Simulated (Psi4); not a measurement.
Cl2: property calculation

The run: property calculation of Cl2, SMILES ClCl. Method and program: PBE0/def2-TZVPP, RKS, dispersion D4 (Psi4 1.11).

The geometry was optimised with PBE0/def2-TZVP.

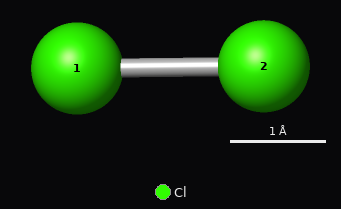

Figure 1. The structure as given in the input (ball-and-stick view, seen on its broad side; atoms are numbered from 1 in the order of the input). Bond lengths as drawn: Cl–Cl 1.98 Å.

Results in brief

```json
{"quantity": "outcome", "value": "converged"}
{"quantity": "total energy", "value": "−920.090456 hartree"}
{"quantity": "dispersion energy", "value": "−0.000919 hartree"}
{"quantity": "basis functions", "value": "84"}
{"quantity": "HOMO", "value": "−8.65 eV"}
{"quantity": "LUMO", "value": "−3.00 eV"}
{"quantity": "dipole moment", "value": "0.00 D"}
{"quantity": "hardware", "value": "2 threads of Intel Xeon @ 2.50GHz (Skylake/Cascade Lake), 189 GiB of memory available, shared host"}
{"quantity": "wall time", "value": "11 s (CPU time 15 s)"}
{"quantity": "peak memory", "value": "0.43 GiB"}
```

The input (run.py)
```python
import psi4

psi4.set_memory(3300000000)
psi4.set_num_threads(2)
psi4.core.set_output_file('cl2.out', False)

with open('cl2.xyz') as f:
    atoms = ''.join(f.readlines()[2:])
geom = psi4.geometry('0 1\n' + atoms + 'symmetry c1')

options = {'basis': 'def2-TZVPP', 'reference': 'rks', 'scf_type': 'df', 'dft_radial_points': 99, 'dft_spherical_points': 590}
psi4.set_options(options)

energy_value, wavefunction = psi4.energy('pbe0-d4', molecule=geom, return_wfn=True)
psi4.oeprop(wavefunction, 'DIPOLE', 'MULLIKEN_CHARGES', 'LOWDIN_CHARGES', 'WIBERG_LOWDIN_INDICES')
print(f'total energy {energy_value:.8f} hartree = {energy_value * 27.211386:.5f} eV')
for k, v in sorted(psi4.core.scalar_variables().items()):
    print(f'{k:45s} {v:18.10f}')
```

File cl2.xyz
```
2
Cl2
Cl     0.872933    -0.333350     0.415507
Cl    -0.782093     0.315795    -0.461516
```

Launched with:
```bash
python run.py
```

The program's output
```
=> Loading Basis Set <=

    Name: DEF2-TZVPP
    Role: ORBITAL
    Keyword: BASIS

   => PBE0-D4(BJ,EEQ)ATM: Empirical Dispersion <=

        a1 =       0.400856
        a2 =       5.029288
       alp =      16.000000
        s6 =       1.000000
        s8 =       1.200655
        s9 =       1.000000
        ga =       3.000000
        gc =       2.000000
        wf =       6.000000

         ---------------------------------------------------------
                                   SCF
                              RKS Reference
                        2 Threads,   3147 MiB Core
         ---------------------------------------------------------

  ==> Geometry <==

    Molecular point group: c1
    Full point group: D_inf_h

    Geometry (in Angstrom), charge = 0, multiplicity = 1:

       Center              X                  Y                   Z               Mass
    ------------   -----------------  -----------------  -----------------  -----------------
         CL           0.991169717333    -0.000000000000     0.000000000000    34.968852682000
         CL          -0.991169717333     0.000000000000    -0.000000000000    34.968852682000

  Running in c1 symmetry.

  Rotational constants: A = ************  B =      0.24535  C =      0.24535 [cm^-1]
  Rotational constants: A = ************  B =   7355.45886  C =   7355.45886 [MHz]
  Nuclear repulsion =   77.147339758911897

  Charge       = 0
  Multiplicity = 1
  Electrons    = 34
  Nalpha       = 17
  Nbeta        = 17

  ==> Algorithm <==

  SCF Algorithm Type is DF.
  DIIS enabled.
  MOM disabled.
  Fractional occupation disabled.
  Guess Type is SAD.
  Energy threshold   = 1.00e-06
  Density threshold  = 1.00e-06
  Integral threshold = 1.00e-12

  ==> Primary Basis <==

  Basis Set: DEF2-TZVPP
    Blend: DEF2-TZVPP
    Number of shells: 28
    Number of basis functions: 84
    Number of Cartesian functions: 96
    Spherical Harmonics?: true
    Max angular momentum: 3

  ==> DFT Potential <==

   => LibXC <=

    Version 7.1.2

   => Composite Functional: PBE0-D4BJEEQATM <=

    PBE0-d4bjeeqatm Hyb-GGA Exchange-Correlation Functional

    Deriv               =              1
    GGA                 =           TRUE
    Meta                =          FALSE

    Exchange Hybrid     =           TRUE
    MP2 Hybrid          =          FALSE

   => Exchange Functionals <=

    0.7500   Perdew, Burke & Ernzerhof

   => Exact (HF) Exchange <=

    0.2500               HF

   => Correlation Functionals <=

    1.0000   Perdew, Burke & Ernzerhof

   => LibXC Density Thresholds  <==

    XC_HYB_GGA_XC_PBEH:  1.00E-15

   => Molecular Quadrature <=

    Radial Scheme          =       TREUTLER
    Pruning Scheme         =           NONE
    Nuclear Scheme         =       TREUTLER

    Blocking Scheme        =         OCTREE
    BS radius alpha        =              1
    Pruning alpha          =              1
    Radial Points          =             99
    Spherical Points       =            590
    Total Points           =         104552
    Total Blocks           =            844
    Max Points             =            255
    Max Functions          =             83
    Weights Tolerance      =       1.00E-15

   => Loading Basis Set <=

    Name: (DEF2-TZVPP AUX)
    Role: JKFIT
    Keyword: DF_BASIS_SCF

  ==> Integral Setup <==

  DFHelper Memory: AOs need 0.015 GiB; user supplied 2.111 GiB.
  SCF_SUBTYPE=INCORE selected. In-core MEM_DF algorithm will be used.
  Using in-core AOs.

  ==> MemDFJK: Density-Fitted J/K Matrices <==

    J tasked:                   Yes
    K tasked:                   Yes
    wK tasked:                   No
    Memory [MiB]:              2161
    Algorithm:                 Core
    Schwarz Cutoff:           1E-12
    Mask sparsity (%):       3.0612
    Fitting Condition:        1E-10

   => Auxiliary Basis Set <=

  Basis Set: (DEF2-TZVPP AUX)
    Blend: DEF2-UNIVERSAL-JKFIT
    Number of shells: 76
    Number of basis functions: 256
    Number of Cartesian functions: 310
    Spherical Harmonics?: true
    Max angular momentum: 4

  Cached 100.0% of DFT collocation blocks in 0.194 [GiB].

  Minimum eigenvalue in the overlap matrix is 7.9820440296E-03.
  Reciprocal condition number of the overlap matrix is 2.2130392357E-03.
    Using symmetric orthogonalization.

  ==> Pre-Iterations <==

  SCF Guess: Superposition of Atomic Densities via on-the-fly atomic UHF (no occupation information).

   -------------------------
    Irrep   Nso     Nmo
   -------------------------
     A         84      84
   -------------------------
    Total      84      84
   -------------------------

  ==> Iterations <==

                           Total Energy        Delta E     RMS |[F,P]|

   @DF-RKS iter SAD:  -920.02295856877527   -9.20023e+02   0.00000e+00
   @DF-RKS iter   1:  -920.07607802352891   -5.31195e-02   3.57915e-03 DIIS/ADIIS
   @DF-RKS iter   2:  -920.08660863683178   -1.05306e-02   1.75188e-03 DIIS/ADIIS
   @DF-RKS iter   3:  -920.09043294885657   -3.82431e-03   9.61938e-05 DIIS
   @DF-RKS iter   4:  -920.09045483016837   -2.18813e-05   1.91111e-05 DIIS
   @DF-RKS iter   5:  -920.09045556674482   -7.36576e-07   6.74544e-06 DIIS
   @DF-RKS iter   6:  -920.09045569662476   -1.29880e-07   6.43113e-07 DIIS
  Energy and wave function converged.

  ==> Post-Iterations <==

   Electrons on quadrature grid:
      Ntotal   =   33.9999997271 ; deviation = -2.729e-07

    Orbital Energies [Eh]
    ---------------------

    Doubly Occupied:

       1A   -101.758733     2A   -101.758724     3A     -9.581740
       4A     -9.581698     5A     -7.319169     6A     -7.318999
       7A     -7.305899     8A     -7.305899     9A     -7.305893
      10A     -7.305893    11A     -0.961811    12A     -0.787545
      13A     -0.488161    14A     -0.426196    15A     -0.426196
      16A     -0.317939    17A     -0.317939

    Virtual:

      18A     -0.110071    19A      0.233049    20A      0.275352
      21A      0.275352    22A      0.283051    23A      0.334826
      24A      0.334826    25A      0.353733    26A      0.353733
      27A      0.374889    28A      0.374889    29A      0.433945
      30A      0.453528    31A      0.453528    32A      0.597687
      33A      0.632762    34A      0.637079    35A      0.637079
      36A      1.074946    37A      1.651929    38A      1.651929
      39A      1.704650    40A      1.716235    41A      1.716235
      42A      1.741198    43A      1.741199    44A      1.786701
      45A      1.805445    46A      1.805445    47A      1.807229
      48A      1.807229    49A      1.922399    50A      1.922399
      51A      2.044065    52A      2.044065    53A      2.087137
      54A      2.087137    55A      2.169579    56A      2.169579
      57A      2.171772    58A      2.200525    59A      2.203438
      60A      2.203438    61A      2.227779    62A      2.227779
      63A      2.356743    64A      2.755421    65A      2.755421
      66A      3.754646    67A      7.999429    68A      7.999431
      69A      8.030640    70A      8.030640    71A      8.043978
      72A      8.043980    73A      8.074974    74A      8.102973
      75A      8.102973    76A      8.205988    77A     10.654347
      78A     10.654347    79A     10.734444    80A     10.734444
      81A     10.815050    82A     11.205941    83A     23.876544
      84A     24.524452

    Final Occupation by Irrep:
              A
    DOCC [    17 ]
    NA   [    17 ]
    NB   [    17 ]

  @DF-RKS Final Energy:  -920.09045569662476

   => Energetics <=

    Nuclear Repulsion Energy =             77.1473397589118974
    One-Electron Energy =               -1423.9616260974471516
    Two-Electron Energy =                 469.1425706775324898
    DFT Exchange-Correlation Energy =     -42.4178215341063805
    Empirical Dispersion Energy =          -0.0009185015155294
    VV10 Nonlocal Energy =                  0.0000000000000000
    Total Energy =                       -920.0904556966247583

Computation Completed

Properties will be evaluated at   0.000000,   0.000000,   0.000000 [a0]

Properties computed using the SCF density matrix

 Multipole Moments:

 ------------------------------------------------------------------------------------
     Multipole            Electronic (a.u.)      Nuclear  (a.u.)        Total (a.u.)
 ------------------------------------------------------------------------------------

 L = 1.  Multiply by 2.5417464519 to convert [e a0] to [Debye]
 Dipole X            :          0.0000000            0.0000000            0.0000000
 Dipole Y            :          0.0000000           -0.0000000            0.0000000
 Dipole Z            :         -0.0000000            0.0000000           -0.0000000
 Magnitude           :                                                    0.0000000

 ------------------------------------------------------------------------------------

	total time  =          8 seconds =       0.13 minutes

Properties will be evaluated at   0.000000,   0.000000,   0.000000 [a0]
OEProp: No title given, name of density matrix used for the following properties is 'SCF density'

 Multipole Moments:

 ------------------------------------------------------------------------------------
     Multipole            Electronic (a.u.)      Nuclear  (a.u.)        Total (a.u.)
 ------------------------------------------------------------------------------------

 L = 1.  Multiply by 2.5417464519 to convert [e a0] to [Debye]
 Dipole X            :          0.0000000            0.0000000            0.0000000
 Dipole Y            :          0.0000000           -0.0000000            0.0000000
 Dipole Z            :         -0.0000000            0.0000000           -0.0000000
 Magnitude           :                                                    0.0000000

 ------------------------------------------------------------------------------------
  Mulliken Charges: (a.u.)
   Center  Symbol    Alpha    Beta     Spin     Total
       1    CL     8.50000  8.50000  0.00000 -0.00000
       2    CL     8.50000  8.50000  0.00000  0.00000

   Total alpha = 17.00000, Total beta = 17.00000, Total charge =  0.00000

  Lowdin Charges: (a.u.)
   Center  Symbol    Alpha    Beta     Spin     Total
       1    CL     8.50000  8.50000  0.00000  0.00000
       2    CL     8.50000  8.50000  0.00000 -0.00000

  Total alpha = 17.00000, Total beta = 17.00000, Total charge =  0.00000

  Wiberg Bond Indices using Orthogonal Lowdin Orbitals:

  Irrep: 1 Size: 2 x 2

                 1                   2

    1     0.00000000000000     1.68457177040699
    2     1.68457177040699     0.00000000000000

  Atomic Valences:

 #  #
 Irrep: 1
      1:    1.684571770406995
      2:    1.684571770406995
```

Standard output
```
total energy -920.09045570 hartree = -25036.93654 eV
CURRENT ENERGY                                   -920.0904556966
CURRENT REFERENCE ENERGY                         -920.0904556966
DD SOLVATION ENERGY                                 0.0000000000
DFT FUNCTIONAL TOTAL ENERGY                      -920.0895371951
DFT TOTAL ENERGY                                 -920.0904556966
DFT VV10 ENERGY                                     0.0000000000
DFT XC ENERGY                                     -42.4178215341
DISPERSION CORRECTION ENERGY                       -0.0009185015
GRID ELECTRONS ALPHA                               16.9999998635
GRID ELECTRONS BETA                                16.9999998635
GRID ELECTRONS TOTAL                               33.9999997271
NUCLEAR REPULSION ENERGY                           77.1473397589
ONE-ELECTRON ENERGY                             -1423.9616260974
PBE0-D4(BJ,EEQ)ATM DISPERSION CORRECTION ENERGY      -0.0009185015
PCM POLARIZATION ENERGY                             0.0000000000
PE ENERGY                                           0.0000000000
SCF ITERATION ENERGY                             -920.0904556966
SCF ITERATIONS                                      6.0000000000
SCF TOTAL ENERGY                                 -920.0904556966
TWO-ELECTRON ENERGY                               469.1425706775
XC GRID RADIAL POINTS                              99.0000000000
XC GRID SPHERICAL POINTS                          590.0000000000
XC GRID TOTAL POINTS                           104552.0000000000
```

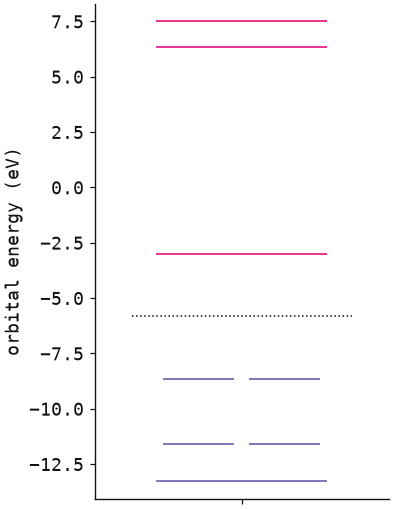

Figure 2. Orbital energies near the frontier; the dotted line parts filled from empty levels, and levels within 0.02 eV of each other stand side by side. Highest filled −8.65 eV, lowest empty −3.00 eV, 5.65 eV apart.
